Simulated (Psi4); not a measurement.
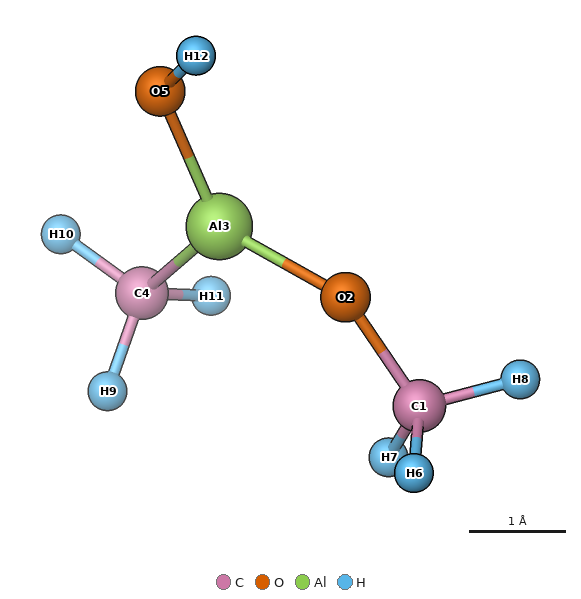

The structure (ball-and-stick view, seen at a tilt; atoms are numbered from 1 in the order of the input). Sticks mark near contacts.

## Energy and gradient calculation of C2H7AlO2

C2H7AlO2, computed with HF/def2-TZVP, RHF (Psi4 1.11).

The geometry comes from this level: PBE0-D4/def2-TZVP.

Input (run.py)
```python
import psi4

psi4.set_memory('1600 MB')
psi4.set_num_threads(1)
psi4.set_output_file('psi4.out', False)

molecule = psi4.geometry("""
0 1
C     -1.404700    -0.274300     1.507100
O     -0.217900     0.396400     1.210800
Al     0.797400     0.468400    -0.138700
C      0.451400    -0.514700    -1.773000
O      2.171000     1.453800    -0.023400
H     -2.196100     0.442900     1.751600
H     -1.761400    -0.896000     0.674900
H     -1.266100    -0.926900     2.376200
H     -0.519800    -0.248600    -2.200500
H      1.216700    -0.314600    -2.525900
H      0.432100    -1.593500    -1.591900
H      2.374200     1.952100     0.766700
symmetry c1
""")

psi4.set_options({
    'basis': 'def2-TZVP',
    'scf_type': 'df',
    'damping_percentage': 30,
})

energy_value, wavefunction = psi4.gradient('hf', molecule=molecule, return_wfn=True)
print('gradient / Eh bohr^-1')
print(energy_value.np.round(6))
print(f'energy = {wavefunction.energy():.10f} Eh')
for k, v in sorted(psi4.core.scalar_variables().items()):
    print(f'{k:45s} {v:18.10f}')
```

Launch command:
```bash
python run.py
```

Output
```
Psi4 1.11 release

gradient() will perform analytic gradient computation.

   => Loading Basis Set <=

    Name: DEF2-TZVP
    Role: ORBITAL
    Keyword: BASIS

         ---------------------------------------------------------
                                   SCF
                              RHF Reference
                        1 Threads,   1525 MiB Core
         ---------------------------------------------------------

  ==> Geometry <==

    Molecular point group: c1
    Full point group: C1

    Geometry (in Angstrom), charge = 0, multiplicity = 1:

       Center              X                  Y                   Z               Mass
    ------------   -----------------  -----------------  -----------------  -----------------
         C           -1.844364335994    -0.620498816185     1.381531340914    12.000000000000
         O           -0.657564335994     0.050201183815     1.085231340914    15.994914619570
         AL           0.357735664006     0.122201183815    -0.264268659086    26.981538530000
         C            0.011735664006    -0.860898816185    -1.898568659086    12.000000000000
         O            1.731335664006     1.107601183815    -0.148968659086    15.994914619570
         H           -2.635764335994     0.096701183815     1.626031340914     1.007825032230
         H           -2.201064335994    -1.242198816185     0.549331340914     1.007825032230
         H           -1.705764335994    -1.273098816185     2.250631340914     1.007825032230
         H           -0.959464335994    -0.594798816185    -2.326068659086     1.007825032230
         H            0.777035664006    -0.660798816185    -2.651468659086     1.007825032230
         H           -0.007564335994    -1.939698816185    -1.717468659086     1.007825032230
         H            1.934535664006     1.605901183815     0.641131340914     1.007825032230

  Running in c1 symmetry.

  Rotational constants: A =      0.17922  B =      0.09185  C =      0.06213 [cm^-1]
  Rotational constants: A =   5372.76097  B =   2753.66750  C =   1862.61730 [MHz]
  Nuclear repulsion =  223.796542925983346

  Charge       = 0
  Multiplicity = 1
  Electrons    = 48
  Nalpha       = 24
  Nbeta        = 24

  ==> Algorithm <==

  SCF Algorithm Type is DF.
  DIIS enabled.
  MOM disabled.
  Fractional occupation disabled.
  Guess Type is SAD.
  Energy threshold   = 1.00e-08
  Density threshold  = 1.00e-08
  Integral threshold = 1.00e-12

  ==> Primary Basis <==

  Basis Set: DEF2-TZVP
    Blend: DEF2-TZVP
    Number of shells: 85
    Number of basis functions: 203
    Number of Cartesian functions: 228
    Spherical Harmonics?: true
    Max angular momentum: 3

   => Loading Basis Set <=

    Name: (DEF2-TZVP AUX)
    Role: JKFIT
    Keyword: DF_BASIS_SCF

  ==> Integral Setup <==

  DFHelper Memory: AOs need 0.172 GiB; user supplied 1.118 GiB.
  SCF_SUBTYPE=INCORE selected. In-core MEM_DF algorithm will be used.
  Using in-core AOs.

  ==> MemDFJK: Density-Fitted J/K Matrices <==

    J tasked:                   Yes
    K tasked:                   Yes
    wK tasked:                   No
    Memory [MiB]:              1144
    Algorithm:                 Core
    Schwarz Cutoff:           1E-12
    Mask sparsity (%):       6.1249
    Fitting Condition:        1E-10

   => Auxiliary Basis Set <=

  Basis Set: (DEF2-TZVP AUX)
    Blend: DEF2-UNIVERSAL-JKFIT
    Number of shells: 180
    Number of basis functions: 558
    Number of Cartesian functions: 659
    Spherical Harmonics?: true
    Max angular momentum: 4

  Minimum eigenvalue in the overlap matrix is 1.3372333135E-03.
  Reciprocal condition number of the overlap matrix is 1.8290606840E-04.
    Using symmetric orthogonalization.

  ==> Pre-Iterations <==

  SCF Guess: Superposition of Atomic Densities via on-the-fly atomic UHF (no occupation information).

   -------------------------
    Irrep   Nso     Nmo
   -------------------------
     A        203     203
   -------------------------
    Total     203     203
   -------------------------

  ==> Iterations <==

                           Total Energy        Delta E     RMS |[F,P]|

   @DF-RHF iter SAD:  -470.12917212152547   -4.70129e+02   0.00000e+00
   @DF-RHF iter   1:  -471.41387828180552   -1.28471e+00   3.83855e-03 DIIS/ADIIS
   @DF-RHF iter   2:  -471.59196646956309   -1.78088e-01   2.40059e-03 DIIS/ADIIS/DAMP=30%
   @DF-RHF iter   3:  -471.08182939185400    5.10137e-01   4.36422e-04 DIIS/ADIIS/DAMP=30%
   @DF-RHF iter   4:  -471.57804397392965   -4.96215e-01   4.55043e-04 DIIS/ADIIS/DAMP=30%
   @DF-RHF iter   5:  -471.59877266299605   -2.07287e-02   1.66510e-04 DIIS/ADIIS/DAMP=30%
   @DF-RHF iter   6:  -471.63436901777720   -3.55964e-02   5.68844e-05 DIIS/DAMP=30%
   @DF-RHF iter   7:  -471.66489030420155   -3.05213e-02   3.95347e-05 DIIS/DAMP=30%
   @DF-RHF iter   8:  -471.67104339641600   -6.15309e-03   2.62804e-05 DIIS/DAMP=30%
   @DF-RHF iter   9:  -471.67212231818257   -1.07892e-03   1.46938e-05 DIIS/DAMP=30%
   @DF-RHF iter  10:  -471.67263853558188   -5.16217e-04   4.61079e-06 DIIS/DAMP=30%
   @DF-RHF iter  11:  -471.67486576855657   -2.22723e-03   2.61771e-06 DIIS/DAMP=30%
   @DF-RHF iter  12:  -471.67519194464768   -3.26176e-04   7.31212e-07 DIIS/DAMP=30%
   @DF-RHF iter  13:  -471.67563003634893   -4.38092e-04   4.05228e-07 DIIS/DAMP=30%
   @DF-RHF iter  14:  -471.67570902183343   -7.89855e-05   1.21263e-07 DIIS/DAMP=30%
   @DF-RHF iter  15:  -471.67576790229231   -5.88805e-05   4.02737e-08 DIIS/DAMP=30%
   @DF-RHF iter  16:  -471.67578900844239   -2.11062e-05   3.06604e-08 DIIS/DAMP=30%
   @DF-RHF iter  17:  -471.67579146286573   -2.45442e-06   2.56441e-08 DIIS/DAMP=30%
   @DF-RHF iter  18:  -471.67579693062794   -5.46776e-06   2.94241e-08 DIIS/DAMP=30%
   @DF-RHF iter  19:  -471.67579491946435    2.01116e-06   1.66406e-08 DIIS/DAMP=30%
   @DF-RHF iter  20:  -471.67579490961504    9.84932e-09   6.26572e-09 DIIS/DAMP=30%
  Energy and wave function converged.

  ==> Post-Iterations <==

    Orbital Energies [Eh]
    ---------------------

    Doubly Occupied:

       1A    -58.447594     2A    -20.526075     3A    -20.525495
       4A    -11.269220     5A    -11.193242     6A     -4.864579
       7A     -3.181415     8A     -3.179467     9A     -3.178616
      10A     -1.320004    11A     -1.293070    12A     -0.921653
      13A     -0.909552    14A     -0.673699    15A     -0.642727
      16A     -0.614045    17A     -0.606745    18A     -0.542473
      19A     -0.541066    20A     -0.512228    21A     -0.491101
      22A     -0.467105    23A     -0.438240    24A     -0.423784

    Virtual:

      25A      0.096873    26A      0.112008    27A      0.138895
      28A      0.151915    29A      0.192462    30A      0.211788
      31A      0.213945    32A      0.220675    33A      0.232704
      34A      0.250037    35A      0.271713    36A      0.285407
      37A      0.313570    38A      0.320196    39A      0.334450
      40A      0.339589    41A      0.374326    42A      0.376595
      43A      0.392746    44A      0.405561    45A      0.412650
      46A      0.430178    47A      0.471625    48A      0.486672
      49A      0.512053    50A      0.560301    51A      0.610081
      52A      0.624473    53A      0.642389    54A      0.644001
      55A      0.655762    56A      0.658688    57A      0.674994
      58A      0.708524    59A      0.714588    60A      0.742660
      61A      0.752435    62A      0.771659    63A      0.829206
      64A      0.844471    65A      0.862122    66A      0.875683
      67A      0.918554    68A      0.931528    69A      0.940970
      70A      0.955517    71A      0.978345    72A      0.989959
      73A      0.991257    74A      1.018039    75A      1.028469
      76A      1.034361    77A      1.063073    78A      1.124366
      79A      1.136926    80A      1.157772    81A      1.168113
      82A      1.253403    83A      1.259144    84A      1.312321
      85A      1.336642    86A      1.363825    87A      1.401741
      88A      1.429574    89A      1.451244    90A      1.534283
      91A      1.645677    92A      1.726570    93A      1.754310
      94A      1.801108    95A      1.802720    96A      1.816668
      97A      1.835351    98A      1.875039    99A      1.884763
     100A      1.898455   101A      1.946391   102A      1.972645
     103A      2.044933   104A      2.062162   105A      2.127420
     106A      2.151724   107A      2.178902   108A      2.199227
     109A      2.214292   110A      2.252031   111A      2.307602
     112A      2.320026   113A      2.326183   114A      2.342088
     115A      2.364217   116A      2.422559   117A      2.440950
     118A      2.467139   119A      2.523326   120A      2.588553
     121A      2.596926   122A      2.639995   123A      2.647203
     124A      2.682920   125A      2.684922   126A      2.696810
     127A      2.735779   128A      2.748320   129A      2.784607
     130A      2.790526   131A      2.863161   132A      2.871849
     133A      2.896766   134A      2.904969   135A      2.938342
     136A      2.977031   137A      3.146119   138A      3.147376
     139A      3.149030   140A      3.210929   141A      3.212266
     142A      3.361383   143A      3.406951   144A      3.434932
     145A      3.511228   146A      3.519401   147A      3.537800
     148A      3.563882   149A      3.573288   150A      3.605125
     151A      3.629088   152A      3.663050   153A      3.751927
     154A      3.769304   155A      3.779329   156A      3.844076
     157A      3.898184   158A      3.911764   159A      3.919842
     160A      3.926700   161A      3.955424   162A      3.972316
     163A      4.012681   164A      4.269190   165A      4.576235
     166A      4.580379   167A      4.632601   168A      4.652084
     169A      4.712173   170A      4.733341   171A      4.906687
     172A      5.603590   173A      5.625591   174A      5.630596
     175A      5.642743   176A      5.645940   177A      5.669015
     178A      5.841947   179A      5.843223   180A      5.905803
     181A      5.956819   182A      6.281475   183A      6.346239
     184A      6.580685   185A      6.791819   186A      6.912959
     187A      7.032255   188A      7.062828   189A      7.086600
     190A      7.188461   191A      7.293226   192A      7.345214
     193A      7.475014   194A      7.583622   195A      7.729226
     196A      8.758364   197A      9.953632   198A     10.454402
     199A     10.550191   200A     23.298189   201A     23.493818
     202A     45.048055   203A     45.417716

    Final Occupation by Irrep:
              A
    DOCC [    24 ]
    NA   [    24 ]
    NB   [    24 ]

  @DF-RHF Final Energy:  -471.67579490961504

   => Energetics <=

    Nuclear Repulsion Energy =            223.7965429259833456
    One-Electron Energy =               -1097.4182797444238986
    Two-Electron Energy =                 401.9459419088255459
    Total Energy =                       -471.6757949096150355

Computation Completed

Properties will be evaluated at   0.000000,   0.000000,   0.000000 [a0]

Properties computed using the SCF density matrix

 Multipole Moments:

 ------------------------------------------------------------------------------------
     Multipole            Electronic (a.u.)      Nuclear  (a.u.)        Total (a.u.)
 ------------------------------------------------------------------------------------

 L = 1.  Multiply by 2.5417464519 to convert [e a0] to [Debye]
 Dipole X            :          4.3689151           -4.8246373           -0.4557222
 Dipole Y            :          3.6373502           -3.8651384           -0.2277883
 Dipole Z            :          1.4570813           -1.2765018            0.1805796
 Magnitude           :                                                    0.5405361

 ------------------------------------------------------------------------------------

	total time  =          5 seconds =       0.08 minutes

         ------------------------------------------------------------
                                   SCF GRAD
         ------------------------------------------------------------

  ==> Geometry <==

    Molecular point group: c1
    Full point group: C1

    Geometry (in Angstrom), charge = 0, multiplicity = 1:

       Center              X                  Y                   Z               Mass
    ------------   -----------------  -----------------  -----------------  -----------------
         C           -1.844364335994    -0.620498816185     1.381531340914    12.000000000000
         O           -0.657564335994     0.050201183815     1.085231340914    15.994914619570
         AL           0.357735664006     0.122201183815    -0.264268659086    26.981538530000
         C            0.011735664006    -0.860898816185    -1.898568659086    12.000000000000
         O            1.731335664006     1.107601183815    -0.148968659086    15.994914619570
         H           -2.635764335994     0.096701183815     1.626031340914     1.007825032230
         H           -2.201064335994    -1.242198816185     0.549331340914     1.007825032230
         H           -1.705764335994    -1.273098816185     2.250631340914     1.007825032230
         H           -0.959464335994    -0.594798816185    -2.326068659086     1.007825032230
         H            0.777035664006    -0.660798816185    -2.651468659086     1.007825032230
         H           -0.007564335994    -1.939698816185    -1.717468659086     1.007825032230
         H            1.934535664006     1.605901183815     0.641131340914     1.007825032230

  Nuclear repulsion =  223.796542925983346

  ==> Basis Set <==

  Basis Set: DEF2-TZVP
    Blend: DEF2-TZVP
    Number of shells: 85
    Number of basis functions: 203
    Number of Cartesian functions: 228
    Spherical Harmonics?: true
    Max angular momentum: 3

  ==> DFJKGrad: Density-Fitted SCF Gradients <==

    Gradient:                    1
    J tasked:                  Yes
    K tasked:                  Yes
    wK tasked:                  No
    Integrals threads:           1
    Memory [MiB]:             1144
    Schwarz Cutoff:          1E-12
    Fitting Condition:       1E-10

   => Auxiliary Basis Set <=

  Basis Set: (DEF2-TZVP AUX)
    Blend: DEF2-UNIVERSAL-JKFIT
    Number of shells: 180
    Number of basis functions: 558
    Number of Cartesian functions: 659
    Spherical Harmonics?: true
    Max angular momentum: 4

  -Total Gradient:
     Atom            X                  Y                   Z
    ------   -----------------  -----------------  -----------------
       1        0.001603511804    -0.000090456418    -0.002559415024
       2        0.002261920382     0.004440433803     0.006320611982
       3       -0.002688409025    -0.005918477089    -0.008912415637
       4        0.001343710890     0.003755461414     0.006210457785
       5        0.002748234869    -0.005736166790    -0.016691569832
       6       -0.005423303987     0.004250814620     0.001810956017
       7       -0.003015724010    -0.004218089476    -0.004754682501
       8        0.000356969484    -0.004260829902     0.005680436289
       9       -0.004090482936     0.001360095573    -0.001351562409
      10        0.003670258768     0.001164200550    -0.003139604084
      11       -0.000041529316    -0.004345456522     0.001206403002
      12        0.003274843077     0.009598470240     0.016180384413

	total time  =          3 seconds =       0.05 minutes
```

Standard output
```
gradient / Eh bohr^-1
[[ 1.6040e-03 -9.0000e-05 -2.5590e-03]
 [ 2.2620e-03  4.4400e-03  6.3210e-03]
 [-2.6880e-03 -5.9180e-03 -8.9120e-03]
 [ 1.3440e-03  3.7550e-03  6.2100e-03]
 [ 2.7480e-03 -5.7360e-03 -1.6692e-02]
 [-5.4230e-03  4.2510e-03  1.8110e-03]
 [-3.0160e-03 -4.2180e-03 -4.7550e-03]
 [ 3.5700e-04 -4.2610e-03  5.6800e-03]
 [-4.0900e-03  1.3600e-03 -1.3520e-03]
 [ 3.6700e-03  1.1640e-03 -3.1400e-03]
 [-4.2000e-05 -4.3450e-03  1.2060e-03]
 [ 3.2750e-03  9.5980e-03  1.6180e-02]]
energy = -471.6757949096 Eh
CURRENT ENERGY                                   -471.6757949096
CURRENT REFERENCE ENERGY                         -471.6757949096
DD SOLVATION ENERGY                                 0.0000000000
HF KINETIC ENERGY                                 471.4678342970
HF POTENTIAL ENERGY                              -943.1436292067
HF TOTAL ENERGY                                  -471.6757949096
HF VIRIAL RATIO                                     2.0004410918
NUCLEAR REPULSION ENERGY                          223.7965429260
ONE-ELECTRON ENERGY                             -1097.4182797444
PCM POLARIZATION ENERGY                             0.0000000000
PE ENERGY                                           0.0000000000
SCF ITERATION ENERGY                             -471.6757949096
SCF ITERATIONS                                     20.0000000000
SCF TOTAL ENERGY                                 -471.6757949096
TWO-ELECTRON ENERGY                               401.9459419088
```

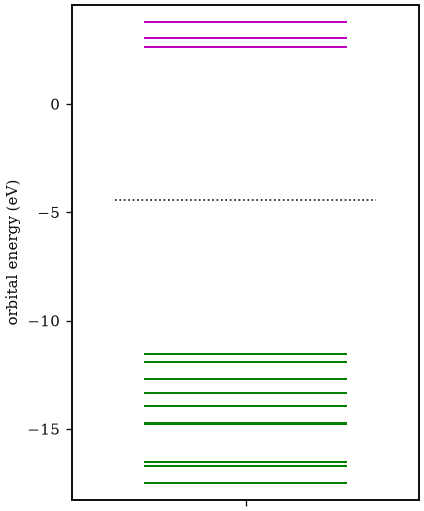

Orbital energies near the frontier; the dotted line parts filled from empty levels, and levels within 0.02 eV of each other stand side by side. Highest filled −11.53 eV, lowest empty 2.64 eV, 14.17 eV apart.

Key numbers

```json
{"quantity": "outcome", "value": "converged"}
{"quantity": "total energy", "value": "−471.675795 hartree"}
{"quantity": "basis functions", "value": "203"}
{"quantity": "largest force", "value": "0.982 eV/Å"}
{"quantity": "HOMO", "value": "−11.53 eV"}
{"quantity": "LUMO", "value": "2.64 eV"}
{"quantity": "dipole moment", "value": "1.37 D"}
{"quantity": "hardware", "value": "1 thread of AMD EPYC (Zen 3), 24 GiB of memory available, shared host"}
{"quantity": "wall time", "value": "9 s"}
{"quantity": "peak memory", "value": "0.41 GiB"}
```
